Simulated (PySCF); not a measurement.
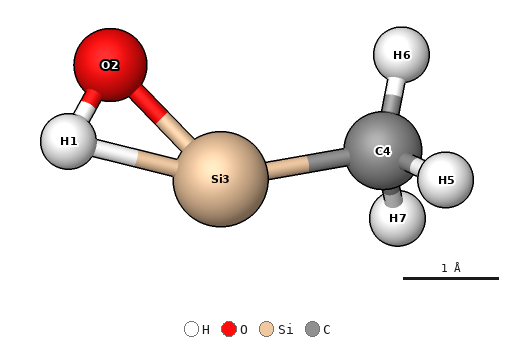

The structure as given in the input (ball-and-stick view, seen at a tilt; atoms are numbered from 1 in the order of the input). Bond lengths as drawn: C–H 1.07 to 1.10 Å, C–Si 1.84 Å, H–O 0.99 Å, H–Si 1.69 Å and O–Si 1.67 Å.

Geometry relaxation, with input and output: CH4OSi

The run: geometry relaxation of CH4OSi. Method and program: RKS PBE0-D4/def2-TZVP, density fitting (PySCF 2.14.0).

The geometry is a transition state displaced along its imaginary mode. The reaction was set up to form H1–Si3 and to break H1–O2 (atoms counted from 1 in the order of the input); sticks are drawn by distance alone.

## Input file
```python
import json, numpy as np
from pyscf import gto, scf, dft, mp, cc
EV, BOHR = 27.211386245988, 0.529177210903
mol = gto.M(atom="""
H -0.471338 -2.298343 -0.628319
O -1.118973 -1.743059 -0.127285
Si 0.221785 -0.778692 -0.380910
C 0.289548 0.954335 0.219360
H 1.208388 1.024791 0.813726
H -0.570670 1.270707 0.777961
H 0.441261 1.570260 -0.674433
""", basis="def2-tzvp", charge=0, spin=0, max_memory=7225, verbose=0)
def mean_field(mol, dm=None):
    mf = dft.RKS(mol, xc="pbe0").density_fit()
    mf.conv_tol = 1e-9; mf.grids.level = 4
    mf.kernel(dm0=dm)
    if not mf.converged: mf = mf.newton().run(mf.mo_coeff, mf.mo_occ)
    assert mf.converged
    return mf
def d4(mol):
    from pyscf.dispersion.dftd4 import DFTD4Dispersion
    real = gto.M(atom=[(mol.atom_pure_symbol(i), mol.atom_coord(i)) for i in range(7)], unit='B', charge=mol.charge, spin=None, basis='def2-svp', verbose=0)
    r = DFTD4Dispersion(real, xc="pbe0", atm=True).get_dispersion(grad=True); return r["energy"], r["gradient"]
def energy_and_gradient(mol, dm=None):
    mf = mean_field(mol, dm); e, g = d4(mol)
    return mf, (mf.e_tot + e) * EV, (mf.nuc_grad_method().kernel()[:7] + g) * EV / BOHR
out = {}
# rational-function steps on a BFGS-updated Hessian; the first Hessian (eV/A^2) comes from GFN2-xTB
H = np.load("h0.npy"); x = mol.atom_coords(unit="A").ravel(); dm = old = None; trust = 0.2; steps = []
for it in range(90):
    mol.set_geom_(x.reshape(-1, 3), unit="A"); mf, e, g = energy_and_gradient(mol, dm); g = g.ravel(); dm = mf.make_rdm1()
    print(f"relax step {it + 1}: E = {e:.6f} eV, largest force component {abs(g).max():.4f} eV/A", flush=True); steps.append([e, x.reshape(-1, 3).tolist(), (-g).reshape(-1, 3).tolist()])
    if abs(g).max() < 0.008: out['converged'] = True; break
    if old is not None:
        s, z = x - old[0], g - old[1]
        if s @ z > 1e-8: H = H + np.outer(z, z) / (s @ z) - np.outer(H @ s, H @ s) / (s @ H @ s)
        trust = max(0.03, trust / 2) if e > old[2] + 1e-4 else min(0.35, trust * 1.3)
    w, V = np.linalg.eigh(H); w = np.maximum(abs(w), 0.08); f = V.T @ g; M = np.diag(np.append(w, 0.0)); M[-1, :-1] = M[:-1, -1] = f
    dx = V @ (-f / (w - np.linalg.eigvalsh(M)[0])); big = np.linalg.norm(dx.reshape(-1, 3), axis=1).max(); dx *= min(1, trust / big)
    old = (x, g, e); x = x + dx
out.update(energy=e, forces=steps[-1][2], positions=steps[-1][1], steps=steps)
out['s2'] = mf.spin_square()[0]; out['nelec'] = mol.nelec
print(f"Total energy {out['energy']:.6f} eV, <S^2> {out['s2']:.4f}")
json.dump(out, open("out.json", "w"), default=float)
```

Launch command:
```bash
OMP_NUM_THREADS=4 python run.py
```

## What the program printed
```
relax step 1: E = -11020.692127 eV, largest force component 1.7960 eV/A
relax step 2: E = -11021.350926 eV, largest force component 1.1149 eV/A
relax step 3: E = -11021.545173 eV, largest force component 2.7107 eV/A
relax step 4: E = -11021.585027 eV, largest force component 2.9946 eV/A
relax step 5: E = -11021.699058 eV, largest force component 0.7342 eV/A
relax step 6: E = -11021.650727 eV, largest force component 1.5649 eV/A
relax step 7: E = -11021.738455 eV, largest force component 0.5609 eV/A
relax step 8: E = -11021.743167 eV, largest force component 0.4111 eV/A
relax step 9: E = -11021.709201 eV, largest force component 0.8768 eV/A
relax step 10: E = -11021.756620 eV, largest force component 0.3624 eV/A
relax step 11: E = -11021.759362 eV, largest force component 0.2505 eV/A
relax step 12: E = -11021.761957 eV, largest force component 0.0787 eV/A
relax step 13: E = -11021.762481 eV, largest force component 0.0493 eV/A
relax step 14: E = -11021.762677 eV, largest force component 0.0221 eV/A
relax step 15: E = -11021.762680 eV, largest force component 0.0308 eV/A
relax step 16: E = -11021.762719 eV, largest force component 0.0029 eV/A
```

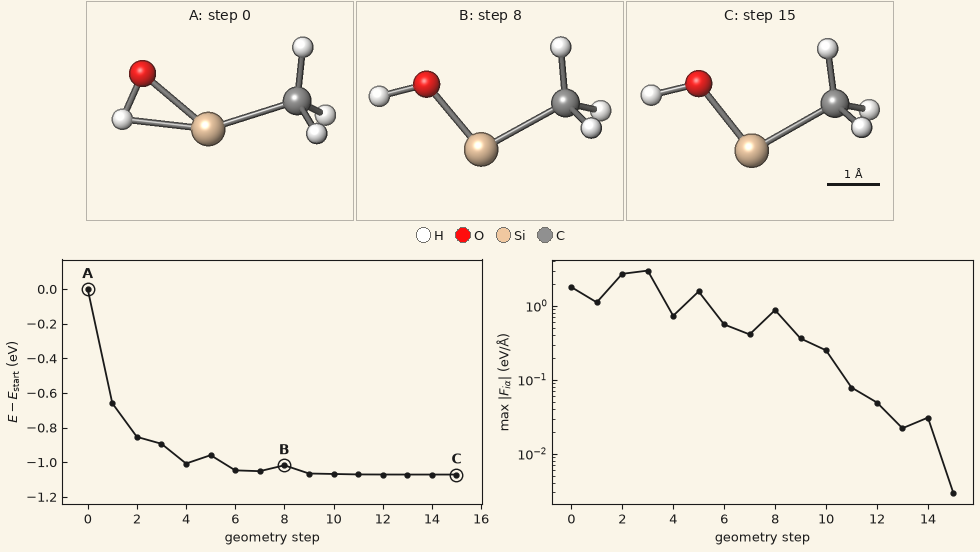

Frames of the relaxation (ball-and-stick view, seen at a tilt) above the curves, on which the letters mark them (the first geometry is step 0 here and step 1 in the log).

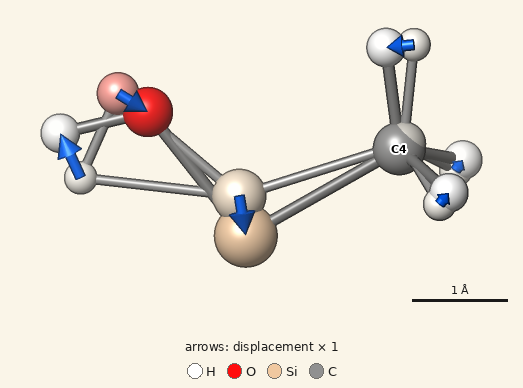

Start (faint) and end (solid) with the displacements as blue arrows, at true length (ball-and-stick view, seen at a tilt). The two geometries are laid on each other by the best rigid fit. Over 15 geometry steps the energy falls by 1.071 eV. The largest force component goes from 1.8 to 0.0029 eV/Å. The atom that moves furthest after the best rigid fit is H1 (0.52 Å). By element the largest moves are H 0.52 Å, Si 0.43 Å, O 0.37 Å, C 0.07 Å. Distances before and after: H1–Si3 1.688 → 2.232 Å, Si3–C4 1.835 → 1.888 Å, H1–O2 0.989 → 0.961 Å, C4–H6 1.073 → 1.092 Å. Bonds break: H1–Si3 (1.69 → 2.23 Å). Among the angles that change: H1–O2–Si3 73.8° → 113.9°, O2–Si3–C4 121.7° → 98.1°, Si3–C4–H5 105.6° → 109.7°. (Atoms are counted from 1 in the order of the input.)

```
Total energy -11021.762719 eV, <S^2> 0.0000
```

## Trajectory as extended XYZ (Å, eV, eV/Å), 15 of the 16 frames kept, from step=1 to step=16
```
7
Properties=species:S:1:pos:R:3:forces:R:3 step=1 energy=-11020.69213
H    -0.4713   -2.2983   -0.6283   -1.5806  -1.7960   0.0576
O    -1.1190   -1.7431   -0.1273    1.0432   0.8579  -0.1622
Si    0.2218   -0.7787   -0.3809    1.3978   0.1622  -0.5744
C     0.2895    0.9543    0.2194   -0.3042   0.1020   0.1903
H     1.2084    1.0248    0.8137   -0.0812   0.0519   0.0412
H    -0.5707    1.2707    0.7780   -0.4097   0.5514   0.4045
H     0.4413    1.5703   -0.6744   -0.0648   0.0706   0.0431
7
Properties=species:S:1:pos:R:3:forces:R:3 step=2 energy=-11021.35093
H    -0.6273   -2.4208   -0.6025   -1.1150  -0.2454   0.4191
O    -1.0327   -1.6600   -0.1360    1.0499   0.1880  -0.4110
Si    0.3561   -0.7661   -0.4375    0.6235  -0.4668  -0.4592
C     0.2810    0.9560    0.2243   -0.1202  -0.0308   0.0587
H     1.1923    1.0515    0.8291   -0.0909   0.1354   0.0432
H    -0.5960    1.2465    0.7804   -0.2977   0.3010   0.2552
H     0.4267    1.5928   -0.6578   -0.0499   0.1181   0.0940
7
Properties=species:S:1:pos:R:3:forces:R:3 step=3 energy=-11021.54517
H    -0.7367   -2.4727   -0.5719   -0.8508   2.5407   1.3277
O    -0.8764   -1.5293   -0.1590    1.3397  -2.7107  -1.6122
Si    0.5891   -0.7822   -0.5518   -0.7975   0.3432   0.4897
C     0.2495    0.9220    0.2275    0.4310   0.0047  -0.1531
H     1.1164    1.1269    0.8864   -0.3487   0.0427  -0.0591
H    -0.7003    1.0820    0.7659    0.3744  -0.1601  -0.2417
H     0.3572    1.6522   -0.5969   -0.1476  -0.0607   0.2486
7
Properties=species:S:1:pos:R:3:forces:R:3 step=4 energy=-11021.58503
H    -0.5254   -2.5365   -0.6922    0.3111  -2.6917  -1.1385
O    -0.6804   -1.7166   -0.3185   -0.0971   2.9946   1.1554
Si    0.6500   -0.7316   -0.5611   -0.4617   0.6768   0.4612
C     0.1432    0.9575    0.2899    0.3843  -0.3329  -0.2655
H     0.9889    1.2050    0.9667   -0.3650  -0.1440  -0.1139
H    -0.8148    1.0988    0.8241    0.3988  -0.2689  -0.2945
H     0.2376    1.7219   -0.5087   -0.1697  -0.2340   0.1965
7
Properties=species:S:1:pos:R:3:forces:R:3 step=5 energy=-11021.69906
H    -0.6910   -2.5331   -0.6166   -0.1519   0.7342   0.3462
O    -0.7861   -1.6367   -0.2387   -0.2027  -0.6009  -0.1347
Si    0.5687   -0.7383   -0.5269    0.6011  -0.0023  -0.2815
C     0.2318    0.9480    0.2453   -0.2787  -0.1515   0.0217
H     1.0681    1.1566    0.9164    0.1382   0.0495   0.0855
H    -0.6998    1.1173    0.7833   -0.1344  -0.0932   0.0286
H     0.3089    1.6842   -0.5616    0.0283   0.0634  -0.0660
7
Properties=species:S:1:pos:R:3:forces:R:3 step=6 energy=-11021.65073
H    -0.6086   -2.4763   -0.6240   -0.3596   1.3116   0.6238
O    -0.6956   -1.5569   -0.2542    0.4255  -1.5649  -0.7435
Si    0.7158   -0.7334   -0.5861   -0.3468   0.6418   0.3954
C     0.2025    0.9224    0.2466   -0.4234   0.1254   0.4262
H     0.9852    1.2220    0.9890   -0.5773  -0.2431  -0.3389
H    -0.8296    0.8829    0.7428    1.4438   0.0886  -0.6693
H     0.2325    1.7344   -0.5136   -0.1626  -0.3595   0.3070
7
Properties=species:S:1:pos:R:3:forces:R:3 step=7 energy=-11021.73846
H    -0.6946   -2.4570   -0.5886   -0.2173  -0.1598   0.0596
O    -0.7727   -1.5773   -0.2106    0.5609   0.2390  -0.1959
Si    0.6400   -0.7380   -0.5659   -0.4334  -0.0880   0.1567
C     0.2295    0.9192    0.2351    0.1364   0.0211  -0.1423
H     1.0481    1.1592    0.9213    0.0465   0.0890   0.0668
H    -0.7192    1.0034    0.7627   -0.0965  -0.1168   0.0088
H     0.2711    1.6843   -0.5524    0.0032   0.0157   0.0471
7
Properties=species:S:1:pos:R:3:forces:R:3 step=9 energy=-11021.70920
H    -0.7194   -2.4762   -0.6693    0.1410   0.8144   0.5357
O    -0.6750   -1.6100   -0.2133   -0.3862  -0.7809  -0.4066
Si    0.6451   -0.7000   -0.6151    0.2588   0.1553  -0.2491
C     0.2263    0.9261    0.2566   -0.8768   0.4210  -0.5353
H     1.0721    1.1839    0.8792    0.3582   0.1733   0.3788
H    -0.7007    0.9045    0.8658    0.4650   0.0150  -0.2907
H     0.1494    1.7663   -0.4944    0.0392  -0.7983   0.5671
7
Properties=species:S:1:pos:R:3:forces:R:3 step=10 energy=-11021.75662
H    -0.7128   -2.4455   -0.5789   -0.0963  -0.3224  -0.0740
O    -0.7439   -1.5561   -0.2311    0.2580   0.3624   0.0143
Si    0.6693   -0.7293   -0.5672   -0.1622  -0.1308   0.0207
C     0.2343    0.9152    0.2356   -0.0977   0.0453   0.0319
H     1.0236    1.1781    0.9475    0.0085   0.0270   0.0814
H    -0.7407    0.9341    0.7352    0.1265  -0.0114  -0.0578
H     0.2665    1.6971   -0.5327   -0.0372   0.0297  -0.0157
7
Properties=species:S:1:pos:R:3:forces:R:3 step=11 energy=-11021.75936
H    -0.7064   -2.4721   -0.5783   -0.0144   0.2340   0.0798
O    -0.7157   -1.5647   -0.2484   -0.0340  -0.2505  -0.0630
Si    0.6840   -0.7285   -0.5646    0.0065   0.0606   0.0325
C     0.2215    0.9189    0.2397    0.2365  -0.0061   0.0228
H     0.9996    1.1914    0.9679   -0.0699  -0.0303  -0.0541
H    -0.7514    0.9483    0.7262   -0.1194  -0.0717   0.0389
H     0.2600    1.6986   -0.5285   -0.0058   0.0638  -0.0562
7
Properties=species:S:1:pos:R:3:forces:R:3 step=12 energy=-11021.76196
H    -0.7204   -2.4597   -0.5770   -0.0111   0.0787   0.0244
O    -0.7239   -1.5560   -0.2467    0.0041  -0.0528  -0.0107
Si    0.6818   -0.7270   -0.5660    0.0363  -0.0543  -0.0298
C     0.2321    0.9171    0.2387   -0.0605   0.0564   0.0696
H     1.0040    1.1880    0.9708   -0.0310  -0.0149  -0.0167
H    -0.7485    0.9214    0.7251    0.0749  -0.0086  -0.0410
H     0.2604    1.7056   -0.5241   -0.0133  -0.0047   0.0048
7
Properties=species:S:1:pos:R:3:forces:R:3 step=13 energy=-11021.76248
H    -0.7208   -2.4547   -0.5684   -0.0132  -0.0112   0.0081
O    -0.7179   -1.5542   -0.2336    0.0304   0.0109  -0.0177
Si    0.6876   -0.7284   -0.5670   -0.0276  -0.0186   0.0007
C     0.2294    0.9162    0.2363   -0.0234   0.0342   0.0146
H     1.0004    1.1915    0.9660   -0.0113   0.0063   0.0077
H    -0.7495    0.9104    0.7237    0.0493  -0.0105  -0.0221
H     0.2475    1.7054   -0.5263   -0.0047  -0.0112   0.0096
7
Properties=species:S:1:pos:R:3:forces:R:3 step=14 energy=-11021.76268
H    -0.7264   -2.4531   -0.5696   -0.0031  -0.0017   0.0000
O    -0.7188   -1.5512   -0.2389    0.0071   0.0003  -0.0028
Si    0.6884   -0.7280   -0.5677   -0.0105  -0.0066   0.0016
C     0.2300    0.9153    0.2404   -0.0147   0.0221  -0.0142
H     0.9972    1.1900    0.9734    0.0103   0.0076   0.0112
H    -0.7486    0.9037    0.7262    0.0146  -0.0045  -0.0126
H     0.2466    1.7073   -0.5197   -0.0042  -0.0174   0.0176
7
Properties=species:S:1:pos:R:3:forces:R:3 step=15 energy=-11021.76268
H    -0.7278   -2.4554   -0.5606    0.0076   0.0047   0.0039
O    -0.7162   -1.5534   -0.2302   -0.0131  -0.0015  -0.0020
Si    0.6893   -0.7296   -0.5626    0.0077  -0.0045  -0.0059
C     0.2285    0.9163    0.2396    0.0092  -0.0039   0.0308
H     0.9929    1.1963    0.9751   -0.0169  -0.0052  -0.0170
H    -0.7514    0.9011    0.7216    0.0013  -0.0002   0.0040
H     0.2423    1.7054   -0.5216    0.0038   0.0106  -0.0129
7
Properties=species:S:1:pos:R:3:forces:R:3 step=16 energy=-11021.76272
H    -0.7290   -2.4541   -0.5631    0.0013  -0.0010  -0.0013
O    -0.7195   -1.5517   -0.2338   -0.0019   0.0019   0.0011
Si    0.6878   -0.7293   -0.5635    0.0002  -0.0029  -0.0001
C     0.2288    0.9154    0.2424    0.0001   0.0016  -0.0005
H     0.9943    1.1932    0.9764    0.0008   0.0014   0.0004
H    -0.7502    0.9009    0.7260   -0.0009  -0.0005   0.0014
H     0.2430    1.7059   -0.5182    0.0000  -0.0005  -0.0002
```

## Summary

| quantity | value |
| --- | --- |
| outcome | converged |
| total energy | −11021.7627 eV |
| largest force (length of the vector) at the end | 0.003 eV/Å |
| hardware | 4 threads of INTEL XEON PLATINUM @ 2.30GHz, 23 GiB of memory available, shared host |
| wall time | 77 s (CPU time 3.6 min) |
| peak memory | 1.2 GiB |

Hardware: 4 threads of Intel Xeon Platinum 8581C. The machine was shared with other jobs.
